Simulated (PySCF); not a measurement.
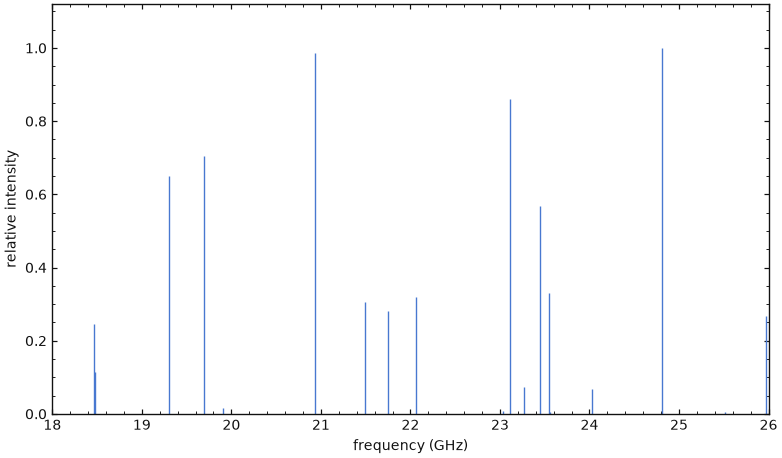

Simulated rotational absorption lines between 18 and 26 GHz at 2 K: rigid rotor with the equilibrium constants and dipole of one optimised conformer (PBE0-D3(BJ)/def2-SVP, PySCF), commonest isotopes; no centrifugal distortion, hyperfine structure, internal rotation or nuclear-spin weights; lines within 1 MHz of each other are summed.

Which molecule gives this spectrum?
A. C₂H₃BF₂O, SMILES O=CCB(F)F
B. Si₂PH₇, SMILES [SiH3]P[SiH3]
C. C₃H₃NO (acetyl cyanide), SMILES CC(=O)C#N

Option C. Rotational constants A, B, C = 10.26, 4.153, 3.012 GHz, |μa|, |μb|, |μc| = 2.35, 2.43, 0.02 D.

Caveats: coarse grid, loose stop and no frequency check, small forces are noise and the end may be a saddle.

Timing: 3 timed runs behind this (PBE0-D3(BJ)/def2-SVP geometry optimisation; inputs of 8 to 10 atoms) needed 24 to 71 s of wall time each, on one thread (processor not recorded).
